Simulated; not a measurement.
```
Ti As Se
1.0
     4.98374    0.00000    0.00000
     0.00000    4.98374    0.00000
     0.00000    0.00000    4.98374
Ti As Se
1 1 3
Direct
  0.00000 0.00000 0.00000
  0.50000 0.50000 0.50000
  0.50000 0.00000 0.50000
  0.00000 0.50000 0.50000
  0.50000 0.50000 0.00000
```

Space group Pm-3m; a structure generated by program, which may or may not match a known phase; spin-polarised.

These are results of an electronic-structure code, DFT PBE, scalar-relativistic, plane waves, PAW, not measurements.

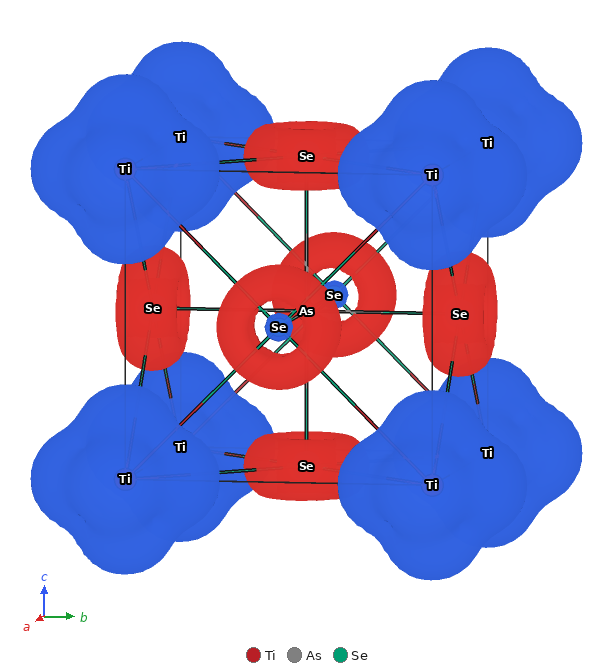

TiAsSe$_{3}$. Isosurfaces of the magnetisation density (up minus down) at +0.03 (blue) and −0.03 e/Å³ (red), seen slightly off an axis. Sticks mark near contacts.

Which atoms carry the moments, and with what signs?

Answer. The largest spin moments sit on Ti: +1.8 μB in one cell of 5 atoms, with smaller moments on other sites: Se (up to −0.14 μB): parallel main moments, as they must be, since the calculation's own cell holds one magnetic site. The cell of the calculation (5 atoms) carries 1.3 μB of net spin moment.

The PBE cell relaxation behind this (5 atoms in its input) took 2.2 min on one thread of Arm Neoverse V1, with a peak memory of 0.63 GiB. Command: `dft run input.yaml --threads 1 --pin off --max-ram 2560MiB --backend cpu --events-out ev --progress --plain --runs-dir out`. The host was shared, and the program was a development build.
